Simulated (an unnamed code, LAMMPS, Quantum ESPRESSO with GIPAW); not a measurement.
# Si10S20: predicting 29Si parameters site by site

The model is a thiosilicate glass of 30 atoms, Si10S20, relaxed by DFT.

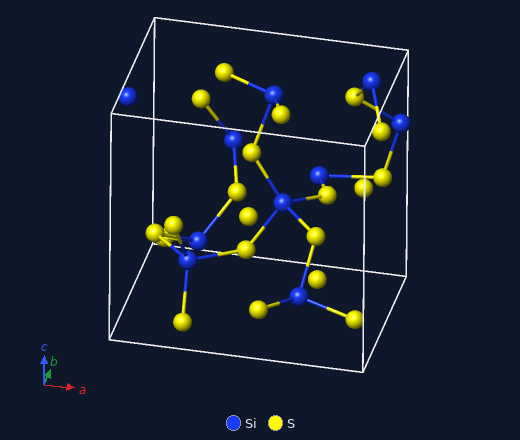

The relaxed model (silicon blue, sulfur yellow). Bonds to atoms that aren't drawn are left out.

```csv
atom,surroundings,further,mean bond (Å),bridge angle (°)
Si1,Q4,next 4 Si,2.155,110
Si2,Q4,next 4 Si,2.161,112
Si3,Q4,next 4 Si,2.132,112
Si4,Q4,next 4 Si,2.139,110
Si5,Q4,next 4 Si,2.140,122
Si6,Q4,next 4 Si,2.155,113
Si7,Q4,next 4 Si,2.182,109
Si8,Q4,next 4 Si,2.160,115
Si9,Q4,next 4 Si,2.161,111
Si10,Q4,next 4 Si,2.189,120
```

Q: Estimate the NMR parameters of these atoms (PBE; GIPAW shieldings, PAW field gradients).

σ_iso holds no macroscopic shape term. These nuclei have spin ½ and no quadrupolar coupling.

```csv
atom,σ_iso (ppm),span (ppm)
Si1,323.2,115.9
Si2,305.0,98.2
Si3,324.8,90.3
Si4,316.1,44.6
Si5,331.8,142.2
Si6,355.3,134.6
Si7,325.9,135.7
Si8,311.1,55.3
Si9,324.2,106.1
Si10,308.3,182.6
```

The shares of structural units belong to this one small cell, cooled at 100 K/ps, and are not those of a real glass. The network was inherited from an oxide model and only relaxed after the swap, so homopolar bonds and edge-sharing tetrahedra are likely too rare. The k mesh (2×2×2, shifted) is coarse and was not converged for this cell. The reference line of 29Si has a scatter of 1.4 ppm.

Source: calculation with the unnamed code and Quantum ESPRESSO with GIPAW.

Measured cost of this study's runs, whether or not they are used above (PBE, SiS2, 30 atoms, k-mesh 2×2×2), on shared hosts:

| program | run | cutoff | hardware | wall time |
| --- | --- | --- | --- | --- |
| unnamed code | SCF and fields at the nuclei | 420 eV | 4 threads of Arm Neoverse V1 | 16 s |

Each time is that of one step. Some steps read the files of earlier runs, which need not all be listed here.

[Logs are printed without paths, hosts, clocks, repeated set-up lines and the standing remarks that a program may print on its own settings, such as how far it seeks lower states.]

[Hosts, paths, dates, database ids (printed as entryN), source tags and the programs' standing remarks are cut or masked in the printed files.]

[Where a shifted k mesh is named, it is that of the shielding runs; field gradients and relaxations by the unnamed code can have run on the unshifted mesh.]

[This study's Quantum ESPRESSO runs used a patched development version (8.0dev).]
